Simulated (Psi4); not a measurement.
# C2F3N (trifluoromethylisocyanide), step by step

Wanted: a structure relaxation (r2SCAN-D4/6-31G*), then vibrational wavenumbers of C2F3N (trifluoromethylisocyanide). 

Program for the calculation: Psi4 1.11.

**1. The molecule**

C2F3N: 6 atoms, total charge 0, spin state singlet. SMILES: `[C-]#[N+]C(F)(F)F`. All atoms were displaced at random from a relaxed shape. The run starts from this shape.

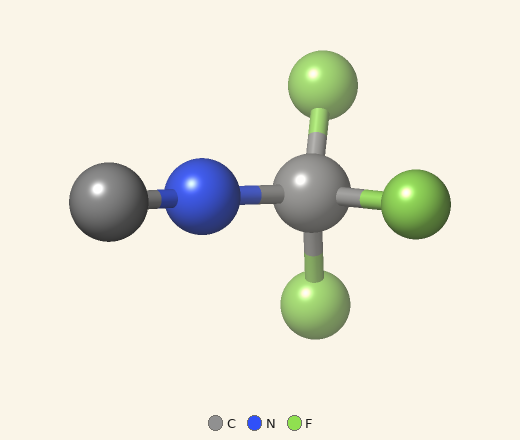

The structure, seen from a chosen angle (carbon grey, nitrogen blue, fluorine green).

**2. A geometry optimisation at r2SCAN-D4/6-31G(d) (density fitting, Cartesian functions) (run 1)**

The input, calc.in:

```
memory 1600 mb

molecule {
  0 1
  C      0.864293    -1.811061     0.842161
  N      0.362838    -0.781125     0.406460
  C     -0.141484     0.374955    -0.146352
  F     -1.322972     0.047564    -0.916185
  F      0.778622     0.869279    -1.071188
  F     -0.436810     1.341302     0.780242
}

set globals {
  geom_maxiter 60
}

optimize('r2scan-d4/6-31G*')
print_variables()
```

The run is started by

```sh
$ psi4 -i calc.in -o calc.out -n 1
```

calc.out:

```text
Psi4 1.11 release

gradient() will perform analytic gradient computation.

   => Loading Basis Set <=

    Name: 6-31G*
    Role: ORBITAL
    Keyword: BASIS

   => R2SCAN-D4(BJ,EEQ)ATM: Empirical Dispersion <=

        a1 =       0.515592
        a2 =       5.773429
       alp =      16.000000
        s6 =       1.000000
        s8 =       0.601875
        s9 =       1.000000
        ga =       3.000000
        gc =       2.000000
        wf =       6.000000

         ---------------------------------------------------------
                                   SCF
                              RKS Reference
                        1 Threads,   1525 MiB Core
         ---------------------------------------------------------

  ==> Geometry <==

    Molecular point group: c1
    Full point group: C1

    Geometry (in Angstrom), charge = 0, multiplicity = 1:

       Center              X                  Y                   Z               Mass
    ------------   -----------------  -----------------  -----------------  -----------------
         C            0.915724643835    -1.966113548179     0.935764417046    12.000000000000
         N            0.414269643835    -0.936177548179     0.500063417046    14.003074004430
         C           -0.090052356165     0.219902451821    -0.052748582954    12.000000000000
         F           -1.271540356165    -0.107488548179    -0.822581582954    18.998403162730
         F            0.830053643835     0.714226451821    -0.977584582954    18.998403162730
         F           -0.385378356165     1.186249451821     0.873845417046    18.998403162730

  Running in c1 symmetry.

  Rotational constants: A =      0.17099  B =      0.10284  C =      0.10109 [cm^-1]
  Rotational constants: A =   5126.06520  B =   3083.00120  C =   3030.53697 [MHz]
  Nuclear repulsion =  228.442019923272483

  Charge       = 0
  Multiplicity = 1
  Electrons    = 46
  Nalpha       = 23
  Nbeta        = 23

  ==> Algorithm <==

  SCF Algorithm Type is DF.
  DIIS enabled.
  MOM disabled.
  Fractional occupation disabled.
  Guess Type is SAD.
  Energy threshold   = 1.00e-08
  Density threshold  = 1.00e-08
  Integral threshold = 1.00e-12

  ==> Primary Basis <==

  Basis Set: 6-31G*
    Blend: 6-31G*
    Number of shells: 36
    Number of basis functions: 90
    Number of Cartesian functions: 90
    Spherical Harmonics?: false
    Max angular momentum: 2

  ==> DFT Potential <==

   => LibXC <=

    Version 7.1.2

   => Composite Functional: R2SCAN-D4BJEEQATM <=

    r2SCAN Meta-GGA XC Functional  (0.1021/acs.jpclett.0c02405)

    Deriv               =              1
    GGA                 =           TRUE
    Meta                =           TRUE

    Exchange Hybrid     =          FALSE
    MP2 Hybrid          =          FALSE

   => Exchange Functionals <=

    1.0000   XC_MGGA_X_R2SCAN

   => Correlation Functionals <=

    1.0000   XC_MGGA_C_R2SCAN

   => LibXC Density Thresholds  <==

    XC_MGGA_C_R2SCAN:  1.00E-15
    XC_MGGA_X_R2SCAN:  1.00E-11

   => Molecular Quadrature <=

    Radial Scheme          =       TREUTLER
    Pruning Scheme         =           NONE
    Nuclear Scheme         =       TREUTLER

    Blocking Scheme        =         OCTREE
    BS radius alpha        =              1
    Pruning alpha          =              1
    Radial Points          =             75
    Spherical Points       =            302
    Total Points           =         127844
    Total Blocks           =           1033
    Max Points             =            256
    Max Functions          =             88
    Weights Tolerance      =       1.00E-15

   => Loading Basis Set <=

    Name: (6-31G* AUX)
    Role: JKFIT
    Keyword: DF_BASIS_SCF

  ==> Integral Setup <==

  DFHelper Memory: AOs need 0.033 GiB; user supplied 0.410 GiB.
  SCF_SUBTYPE=INCORE selected. In-core MEM_DF algorithm will be used.
  Using in-core AOs.

  ==> MemDFJK: Density-Fitted J/K Matrices <==

    J tasked:                   Yes
    K tasked:                    No
    wK tasked:                   No
    Memory [MiB]:               419
    Algorithm:                 Core
    Schwarz Cutoff:           1E-12
    Mask sparsity (%):       0.7407
    Fitting Condition:        1E-10

   => Auxiliary Basis Set <=

  Basis Set: (6-31G* AUX)
    Blend: CC-PVDZ-JKFIT
    Number of shells: 144
    Number of basis functions: 486
    Number of Cartesian functions: 486
    Spherical Harmonics?: false
    Max angular momentum: 3

  Cached 100.0% of DFT collocation blocks in 0.708 [GiB].

  Minimum eigenvalue in the overlap matrix is 1.6931679148E-03.
  Reciprocal condition number of the overlap matrix is 2.7114464768E-04.
    Using symmetric orthogonalization.

  ==> Pre-Iterations <==

  SCF Guess: Superposition of Atomic Densities via on-the-fly atomic UHF (no occupation information).

   -------------------------
    Irrep   Nso     Nmo
   -------------------------
     A         90      90
   -------------------------
    Total      90      90
   -------------------------

  ==> Iterations <==

                           Total Energy        Delta E     RMS |[F,P]|

[... 5 lines left out ...]
   @DF-RKS iter   5:  -430.22039442015540   -4.35445e-03   2.52139e-04 ADIIS/DIIS
[... 45 lines left out ...]
    One-Electron Energy =               -1047.3222500037957161
[... 153 lines left out ...]
	   Step    Total Energy     Delta E     Max Force     RMS Force      Max Disp      RMS Disp   ~
[... 152 lines left out ...]
   @DF-RKS iter   8:  -430.23473832529089   -7.91124e-09   7.39152e-07 DIIS
[... 25 lines left out ...]
    VV10 Nonlocal Energy =                  0.0000000000000000
[... 232 lines left out ...]
   @DF-RKS iter   0:  -430.26286747656377   -4.30263e+02   1.28404e-03
[... 17 lines left out ...]
    Final Occupation by Irrep:
[... 76 lines left out ...]
    Weights Tolerance      =       1.00E-15
[... 158 lines left out ...]
   @DF-RKS iter   5:  -430.23612499630116   -5.14459e-07   2.13037e-06 DIIS
[... 25 lines left out ...]
    Empirical Dispersion Energy =          -0.0009643068088464
[... 231 lines left out ...]
                           Total Energy        Delta E     RMS |[F,P]|
[... 18 lines left out ...]
    Final Occupation by Irrep:
[... 76 lines left out ...]
    Weights Tolerance      =       1.00E-15
[... 158 lines left out ...]
   @DF-RKS iter   5:  -430.23614732958214   -1.08683e-08   2.77157e-07 DIIS
[... 25 lines left out ...]
    VV10 Nonlocal Energy =                  0.0000000000000000
[... 215 lines left out ...]
   @DF-RKS iter   0:  -430.23560191300163   -4.30236e+02   3.74643e-04
[... 25 lines left out ...]
    Nuclear Repulsion Energy =            235.6550911795636694
[... 118 lines left out ...]
	Measures of convergence in internal coordinates in au.
[... 108 lines left out ...]
   @DF-RKS iter   7:  -430.23615408776294   -1.67688e-11   9.12385e-09 DIIS
[... 39 lines left out ...]
 Dipole Y            :          2.0453627           -1.6801382            0.3652245
[... 212 lines left out ...]
   @DF-RKS iter   3:  -430.23616173136270   -1.62302e-06   3.37097e-06 DIIS
[... 25 lines left out ...]
    DFT Exchange-Correlation Energy =     -48.8660231074577069
[... 195 lines left out ...]
    Weights Tolerance      =       1.00E-15
[... 42 lines left out ...]
  @DF-RKS Final Energy:  -430.23615257969783
[... 120 lines left out ...]
	                                 ==> Convergence Check <==
[... 109 lines left out ...]
   @DF-RKS iter   6:  -430.23615028952230   -2.47837e-11   1.30090e-08 DIIS
[... 39 lines left out ...]
 Dipole X            :         -0.9274245            0.7626149           -0.1648096
[... 124 lines left out ...]
   @DF-RKS iter   5:  -430.23616264746670   -5.99488e-06   1.43119e-05 DIIS
[... 25 lines left out ...]
    DFT Exchange-Correlation Energy =     -48.8658263246832334
[... 195 lines left out ...]
    Weights Tolerance      =       1.00E-15
[... 53 lines left out ...]
  @DF-RKS Final Energy:  -430.23615627350273
[... 120 lines left out ...]
	                                 ==> Convergence Check <==
[... 109 lines left out ...]
   @DF-RKS iter   6:  -430.23613930506184   -2.78533e-12   4.59563e-09 DIIS
[... 39 lines left out ...]
 Dipole Y            :          2.0309091           -1.6697089            0.3612002
[... 201 lines left out ...]
   @DF-RKS iter   3:  -430.23614936825084   -3.13796e-08   4.11772e-07 DIIS
[... 25 lines left out ...]
    Empirical Dispersion Energy =          -0.0009643517980018
[... 214 lines left out ...]
                           Total Energy        Delta E     RMS |[F,P]|
[... 26 lines left out ...]
    Nuclear Repulsion Energy =            235.6964653320237062
[... 118 lines left out ...]
	Measures of convergence in internal coordinates in au.
[... 108 lines left out ...]
   @DF-RKS iter   7:  -430.23615561150120   -1.25056e-12   6.40525e-09 DIIS
[... 39 lines left out ...]
 Dipole Y            :          2.0311626           -1.6697010            0.3614617
[... 212 lines left out ...]
   @DF-RKS iter   3:  -430.23615135737771   -1.05892e-06   4.10573e-06 DIIS
[... 25 lines left out ...]
    DFT Exchange-Correlation Energy =     -48.8654703820837071
[... 195 lines left out ...]
    Weights Tolerance      =       1.00E-15
[... 57 lines left out ...]
    Final Occupation by Irrep:
[... 76 lines left out ...]
    Weights Tolerance      =       1.00E-15
[... 1 line left out ...]
  -Total Gradient:
     Atom            X                  Y                   Z
    ------   -----------------  -----------------  -----------------
       1        0.000066906487    -0.000100726804     0.000047651950
       2        0.000055375944    -0.000304802293     0.000139741170
       3        0.000178844839    -0.000112752545     0.000123641156
       4        0.000022052194    -0.000202801364     0.000018163583
       5        0.000050513325    -0.000182477466     0.000323658695
       6        0.000181376272    -0.000244206631    -0.000090816815

	total time  =          1 seconds =       0.02 minutes

    			-----------------------------------------

    			 OPTKING 3.0: for geometry optimizations

    			        with contributions from

    			-----------------------------------------

	                            ===> Fragment 1 <==

	 Z (Atomic Numbers)          Masses                          Geom
	       6.000000            12.000000          1.69553780 -3.62803464  1.83675907
	       7.000000            14.003074          0.83138953 -1.78363086  0.90347277
	       6.000000            12.000000         -0.18938620  0.40519049 -0.20506499
	       9.000000            18.998403         -2.30219798 -0.16964354 -1.46370283
	       9.000000            18.998403          1.47392784  1.41562950 -1.81398947
	       9.000000            18.998403         -0.73585228  2.10431903  1.58114314

	 - Coordinate -           - BOHR/RAD -       - ANG/DEG -
	 R(1,2)           =         2.240447           1.185593
	 R(2,3)           =         2.657401           1.406236
	 R(3,4)           =         2.525584           1.336482
[... 9 lines of this table left out ...]
	 B(5,3,6)         =         1.900760         108.905547

	        --- Internal Coordinate Step in ANG or DEG, aJ/ANG or AJ/DEG ---
	-------------------------------------------------------------------------------
	           Coordinate      Previous         Force          Change          New
	           ----------      --------        ------          ------        ------
	               R(1,2)       1.18559        0.00085        0.00001       1.18561
	               R(2,3)       1.40624        0.00004        0.00001       1.40625
	               R(3,4)       1.33648       -0.00087       -0.00036       1.33613
[... 9 lines of this table left out ...]
	             B(5,3,6)     108.90555        0.00002        0.02052     108.92606
	-------------------------------------------------------------------------------

	                                 ==> Convergence Check <==

	Measures of convergence in internal coordinates in au.

	Criteria marked as inactive (o), active & met (*), and active & unmet ( ).

	----------------------------------------------------------------------------------------------
	   Step    Total Energy     Delta E     Max Force     RMS Force      Max Disp      RMS Disp
	----------------------------------------------------------------------------------------------
	  Convergence Criteria     1.00e-06 *    3.00e-04 *             o    1.20e-03 *             o
	----------------------------------------------------------------------------------------------
	    39    -430.23613884    1.26e-05      2.38e-04 *    1.18e-04 o    6.74e-04 *    3.44e-04 o  ~
	----------------------------------------------------------------------------------------------

Next Geometry in Ang
	Fragment 1 (Ang)

	    C   0.8968879898  -1.9199363219   0.9722058965
	    N   0.4399201831  -0.9439042544   0.4780348206
	    C  -0.1000346835   0.2144803466  -0.1085848912
	    F  -1.2178482447  -0.0898673130  -0.7742393620
	    F   0.7798723493   0.7495620546  -0.9605060983
	    F  -0.3895220382   1.1132580518   0.8368670007

    Final optimized geometry and variables:
    Molecular point group: c1
    Full point group: C1

    Geometry (in Angstrom), charge = 0, multiplicity = 1:

    C            0.897239963703    -1.919873249767     0.971971041331
    N            0.439952390196    -0.943856803626     0.478097198090
    C           -0.100218860203     0.214417573390    -0.108515720645
    F           -1.218270705361    -0.089771497434    -0.774558181039
    F            0.779969021954     0.749118868887    -0.959921886758
    F           -0.389396254448     1.113557672134     0.836704915417

  Variable Map:
  ----------------------------------------------------------------------------
  "CURRENT ENERGY"                                    =>    -430.236138838290
  "CURRENT REFERENCE ENERGY"                          =>    -430.236138838290
  "DD SOLVATION ENERGY"                               =>       0.000000000000
  "DFT FUNCTIONAL TOTAL ENERGY"                       =>    -430.235174486331
  "DFT TOTAL ENERGY"                                  =>    -430.236138838290
  "DFT VV10 ENERGY"                                   =>       0.000000000000
  "DFT XC ENERGY"                                     =>     -48.866023113375
  "DISPERSION CORRECTION ENERGY"                      =>      -0.000964351959
  "GRID ELECTRONS ALPHA"                              =>      22.999998450470
  "GRID ELECTRONS BETA"                               =>      22.999998450470
  "GRID ELECTRONS TOTAL"                              =>      45.999996900940
  "NUCLEAR REPULSION ENERGY"                          =>     235.685306938192
  "ONE-ELECTRON ENERGY"                               =>   -1061.406317413055
  "OPTIMIZATION ITERATIONS"                           =>      39.000000000000
  "PCM POLARIZATION ENERGY"                           =>       0.000000000000
  "PE ENERGY"                                         =>       0.000000000000
  "R2SCAN-D4(BJ,EEQ)ATM DISPERSION CORRECTION ENERGY" =>      -0.000964351959
  "SCF ITERATION ENERGY"                              =>    -430.236138838290
  "SCF ITERATIONS"                                    =>       8.000000000000
  "SCF TOTAL ENERGY"                                  =>    -430.236138838290
  "TWO-ELECTRON ENERGY"                               =>     444.351859101908
  "XC GRID RADIAL POINTS"                             =>      75.000000000000
  "XC GRID SPHERICAL POINTS"                          =>     302.000000000000
  "XC GRID TOTAL POINTS"                              =>  127778.000000000000

  Array Variable Map:
  ----------------------------------------------------------------------------
  "-D GRADIENT"                                       =>       0.000011055970 ... 0.000001667770 6 by 3
  "CURRENT DIPOLE"                                    =>      -0.168470829235 ... -0.182654205196 1 by 3
  "CURRENT GRADIENT"                                  =>       0.000066906487 ... -0.000090816815 6 by 3
  "DFT TOTAL GRADIENT"                                =>       0.000066906487 ... -0.000090816815 6 by 3
  "DISPERSION CORRECTION GRADIENT"                    =>       0.000011055970 ... 0.000001667770 6 by 3
  "R2SCAN-D4(BJ,EEQ)ATM DISPERSION CORRECTION GRADIENT" =>       0.000011055970 ... 0.000001667770 6 by 3
  "SCF DIPOLE"                                        =>      -0.168470829235 ... -0.182654205196 1 by 3
  "SCF TOTAL ENERGIES"                                =>    -430.236782975692 ... -430.236138838290 1 by 9
  "SCF TOTAL GRADIENT"                                =>       0.000066906487 ... -0.000090816815 6 by 3

    Psi4 run time: 0:04:13.39

[set-up sections that repeat, and orbital energies of the middle runs, are left out above]
```

The script printed:

```text
Optimizer: Optimization complete!
```

Run time: 4.2 min. Hardware: 1 thread of Intel Xeon 6975P-C (Granite Rapids), shared host; peak memory 1.1 GiB.

Step by step:

```
step  energy from the first frame kept (eV)  largest force (eV/Å)
   0                                 0.0000                3.5875
   2                                -0.4183                0.3195
   4                                -0.4227                0.0514
   6                                -0.4235                0.0629
   8                                -0.4236                0.0283
  10                                -0.4233                0.0207
  12                                -0.4229                0.0360
  14                                -0.4229                0.0331
  16                                -0.4230                0.0293
  18                                 2.8984               13.1391
  20                                -0.2181                2.6558
  22                                -0.4235                0.0245
  24                                -0.4232                0.0238
  26                                 2.6805                6.4859
  28                                 1.0265                7.2857
  30                                -0.3987                1.3189
  32                                -0.4235                0.0198
  34                                -0.4233                0.0252
  36                                -0.4234                0.0259
  38                                -0.4230                0.0193
```

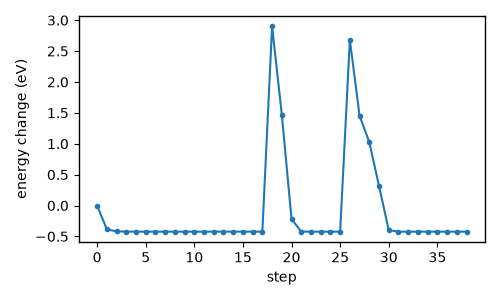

Energy along the run.

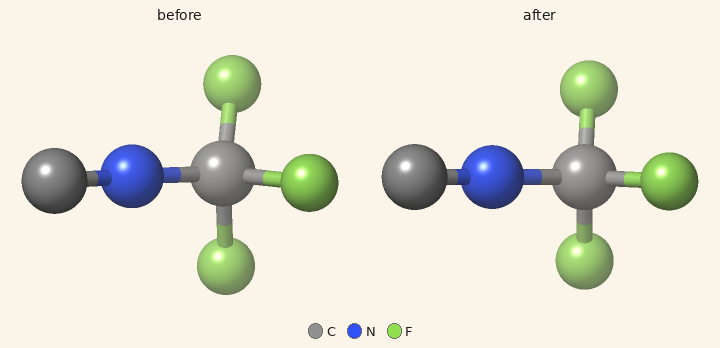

Before and after, at one scale.

After the run. Bond lengths: C1–N2 1.186 Å, N2–C3 1.406 Å, C3–F4 1.336 Å, C3–F5 1.336 Å, C3–F6 1.336 Å. Angles: C1–N2–C3 179.9°, N2–C3–F4 110.0°, N2–C3–F5 110.0°, N2–C3–F6 110.0°, F4–C3–F5 108.9°, F4–C3–F6 108.9°, F5–C3–F6 108.9°.

(Part 1 of 2 ends here.)
